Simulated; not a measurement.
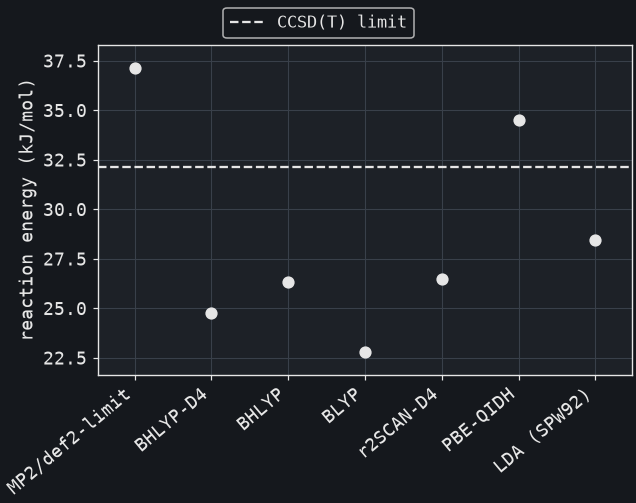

Electronic reaction energy of C₃H₈ (CCC) + BHOF₂ (OB(F)F) → C₂H₅BF₂O (CCOB(F)F) + CH₄ (C) (SMILES in brackets) at several levels (functionals in def2-TZVPP unless a basis is named), isolated molecules at PBE0-D4 triple-zeta geometries, minima by their frequencies, no zero-point or thermal terms. The line is frozen-core CCSD(T) at the basis limit (MP2 extrapolated from triple and quadruple zeta, plus CCSD(T) less MP2 in a smaller set). PBE-QIDH holds a correlation term that converges slowly with the basis, so part of the distance to the limit is basis error. No dispersion term is added to BHLYP, BLYP and PBE-QIDH.

What do zero-point energy and temperature add?

Zero-point change −5.4 kJ/mol; at 298.15 K and 1 bar the CCSD(T) limit plus thermal terms gives an enthalpy of reaction of 29.9 and a free energy of 32.9 kJ/mol (harmonic PBE0-D4 modes, ideal gas).

What range do the values span, the line included?

From 22.8 kJ/mol (BLYP) to 37.1 kJ/mol (MP2/def2-limit).

Caveats: one conformer of each flexible molecule.
